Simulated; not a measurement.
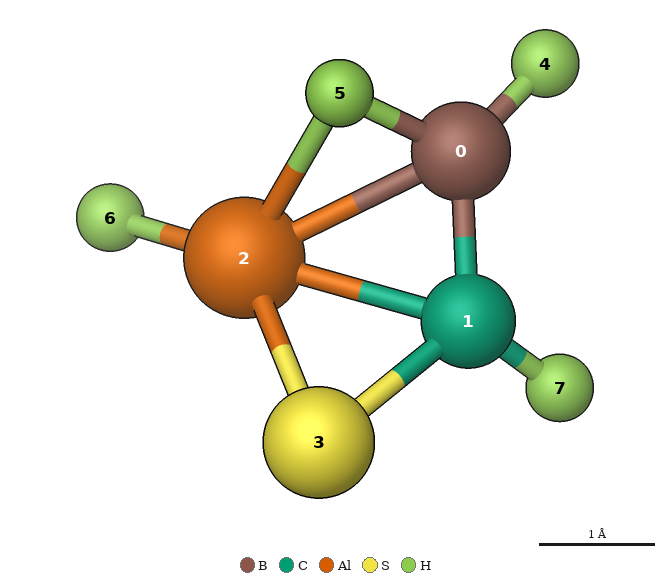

The picture shows the input geometry. Atoms are numbered from 0, in the order of the input.

Input:

```yaml
crystal:
  periodic: [false, false, false]
  atoms:
    - {symbol: B, position_ang: [0.029096, 0.807635, 0.638395]}
    - {symbol: C, position_ang: [-0.032663, -0.674051, 0.702698]}
    - {symbol: Al, position_ang: [-0.058972, -0.095063, -1.315744]}
    - {symbol: S, position_ang: [-1.129264, -1.719182, -0.358578]}
    - {symbol: H, position_ang: [0.785250, 1.567828, 1.200826]}
    - {symbol: H, position_ang: [-0.753537, 1.329752, -0.235449]}
    - {symbol: H, position_ang: [0.585946, 0.273153, -2.708960]}
    - {symbol: H, position_ang: [0.656974, -1.266867, 1.329494]}
basis:
  gaussian: {orbitals: def2-TZVP}
hamiltonian: {xc: pbe0, dispersion: d4}
relax: {f_tol: 0.005, max_steps: 200}
```

Command:

```sh
dft run in.yaml --threads 2 --pin off --events-out ev --progress --plain --max-ram 4352MiB
```

Output (its end):

```
1075 factors; their error is unknown
mean field -19202.70400713 eV, -705.6863562017 hartree, gradient 1.8e-5 eV, S^2 0.000000; 1 other end points of the search recorded, 0 dependent functions left out
the calculation of the forces begins
reference -19202.70403977 eV, -705.6863574012 hartree; 22, 22 occupied and 138, 138 virtual orbitals, 1075 factors
Total energy: -19202.86128185 eV, -705.6921359410 hartree
Atom 0 at     0.031939     0.797129     0.632842 Å, force    -0.000026     0.001481    -0.001030 eV/Å
Atom 1 at    -0.025830    -0.664619     0.694150 Å, force    -0.000787    -0.002638    -0.002027 eV/Å
Atom 2 at    -0.054850    -0.111202    -1.307299 Å, force    -0.000015     0.000801     0.000794 eV/Å
Atom 3 at    -1.120755    -1.693386    -0.346049 Å, force     0.000222     0.001236     0.000703 eV/Å
Atom 4 at     0.758672     1.548830     1.200211 Å, force    -0.000033    -0.001970     0.000632 eV/Å
Atom 5 at    -0.721586     1.309682    -0.248159 Å, force    -0.000555    -0.000154    -0.000011 eV/Å
Atom 6 at     0.567331     0.285165    -2.686796 Å, force     0.000183    -0.000387    -0.000359 eV/Å
Atom 7 at     0.647909    -1.248393     1.313783 Å, force     0.001010     0.001632     0.001299 eV/Å
Dipole moment:     0.172741     0.162430    -0.262431 e Å
```

The PBE0-D4/def2-TZVP run behind this (8 atoms in its input) took 20 s (wall time) on 2 threads of Arm Neoverse V2. The host was shared with other jobs. The program was a development build.
